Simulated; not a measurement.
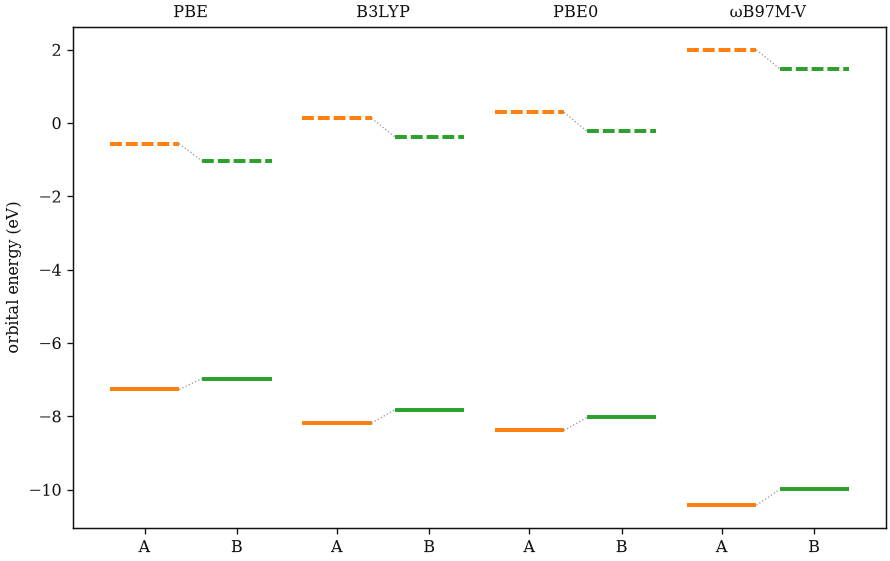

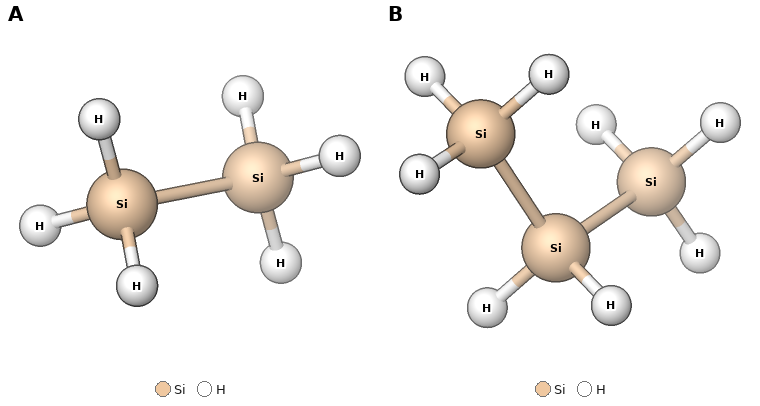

One change: A, Si₂H₆ (SMILES [SiH3][SiH3]), becomes B, Si₃H₈ (SMILES [SiH3][SiH2][SiH3]). H on Si is replaced by SiH₃. HOMO (solid) and LUMO (dashed) computed in def2-TZVPP at PBE0-D4/def2-TZVP geometries, both minima by their frequencies, gas phase. Empty levels above zero depend strongly on the basis.

> What does the change do to HOMO and LUMO?

PBE: the HOMO rises by 0.30 eV, the LUMO falls by 0.48 eV, and the separation goes from 6.70 to 5.93 eV. B3LYP: the HOMO rises by 0.36 eV, the LUMO falls by 0.50 eV, and the separation goes from 8.31 to 7.45 eV. PBE0: the HOMO rises by 0.36 eV, the LUMO falls by 0.52 eV, and the separation goes from 8.68 to 7.80 eV. ωB97M-V: the HOMO rises by 0.43 eV, the LUMO falls by 0.51 eV, and the separation goes from 12.42 to 11.48 eV.

> Do the functionals agree on the effect?

They agree on the direction for both levels; the HOMO shift lies between 0.30 and 0.43 eV and the LUMO shift between −0.52 and −0.48 eV, while the separations themselves differ by up to 5.7 eV between functionals.
